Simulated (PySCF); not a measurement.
## Electronic structure of C2H13BN2Si2 in real space

| atom | x (Å) | y (Å) | z (Å) |
| --- | --- | --- | --- |
| C | -0.9768 | 1.3673 | -0.8340 |
| C | -0.7929 | -0.1456 | -0.9090 |
| Si | -2.2313 | -1.1774 | -0.1334 |
| Si | -0.3571 | -1.7305 | 1.0950 |
| N | 0.3007 | -0.6310 | -0.0507 |
| B | 1.7064 | -0.2170 | -0.2544 |
| N | 1.9227 | 1.1230 | 0.8044 |
| H | -1.8405 | 1.6635 | -1.4264 |
| H | -0.1041 | 1.8898 | -1.2276 |
| H | -1.1483 | 1.6779 | 0.1971 |
| H | -0.5728 | -0.4002 | -1.9539 |
| H | -2.8835 | -2.0570 | -1.1120 |
| H | -3.3024 | -0.3027 | 0.3749 |
| H | -0.2002 | -1.2557 | 2.4973 |
| H | 0.2029 | -3.0908 | 1.0856 |
| H | 1.9442 | 0.2203 | -1.3362 |
| H | 2.4953 | -1.0101 | 0.1560 |
| H | 1.2667 | 1.8427 | 0.5239 |
| H | 1.6890 | 0.7835 | 1.7294 |
| H | 2.8768 | 1.4607 | 0.7707 |

Geometry: GFN2-xTB.

Computed with PBE0/pcSseg-1, SCF density, gas phase, non-relativistic in PySCF 2.14.0.

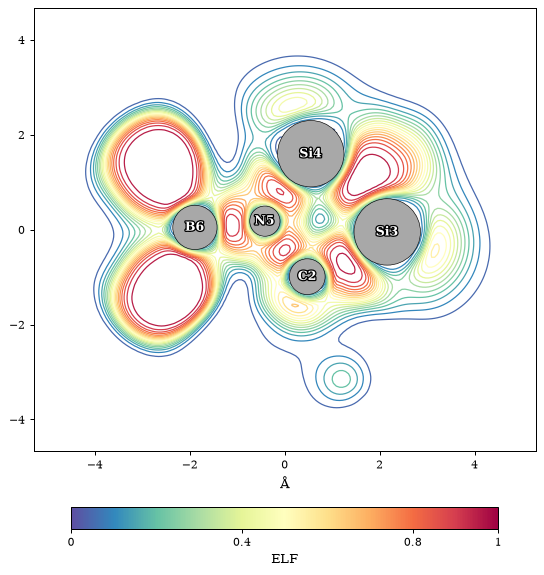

Figure 1. Electron localisation function on the plane of atoms Si4, N5 and B6. Grey discs cover the atomic cores.

**Interpret the plot.**

Atoms in the plane: C, Si, N and B.
C–N (1.47 Å): the ELF peaks at about 0.90 between the atoms, as expected for localised, covalent bonding.
B–N (1.48 Å): the ELF peaks at about 0.95 between the atoms (a shared but strongly polarised pair).
Si–N (1.72 Å): the ELF peaks at about 0.90 between the atoms: a polar covalent bond.
C–Si (1.93 Å): the ELF peaks at about 0.95 between the atoms; a shared electron pair.
Si–Si (2.31 Å): the ELF peaks at about 0.95 between the atoms: a covalent bond.

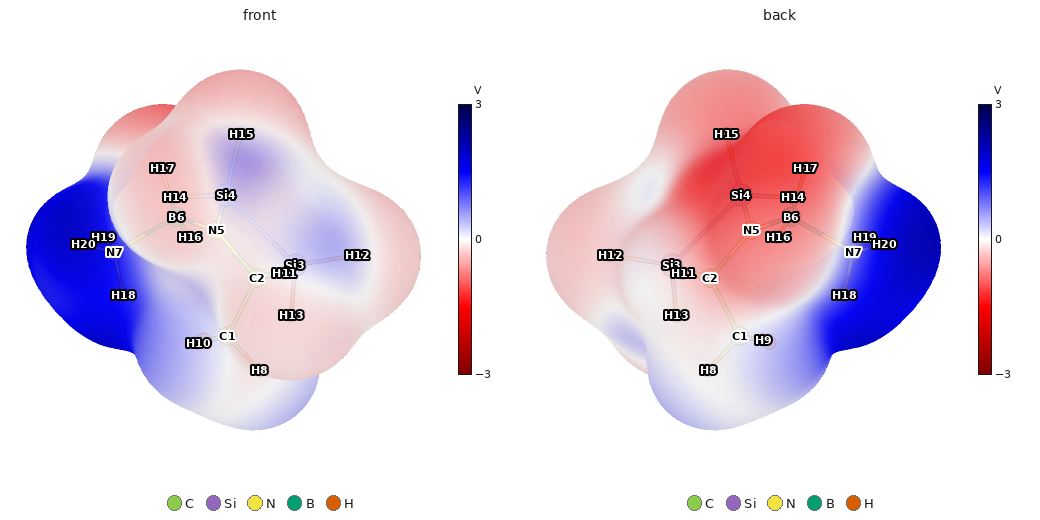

Figure 2. The molecular electrostatic potential painted on the density surface at 0.001 e/bohr³, seen from the front and from behind; the colour scale runs from red (negative) to blue (positive).

**Which sites attract a positive test charge, and which a negative one?**

A positive charge is drawn to the negative regions and a negative charge to the positive ones. The most negative region (about −1.2 V, or −28 kcal/mol for a unit charge) lies over N5, the most positive (about +2.0 V, or +46 kcal/mol for a unit charge) over H20. N5 is a likely acceptor of a hydrogen bond.

**What dipole moment does the calculation give?**

Its dipole moment is 4.42 D.

Time and hardware: the PBE0/pcSseg-1 NMR shielding run behind this (20 atoms in its input) needed 73 s of wall time on one thread of Arm Neoverse N1, with a peak memory of 0.83 GiB. The host was shared with other jobs, which can slow a run.
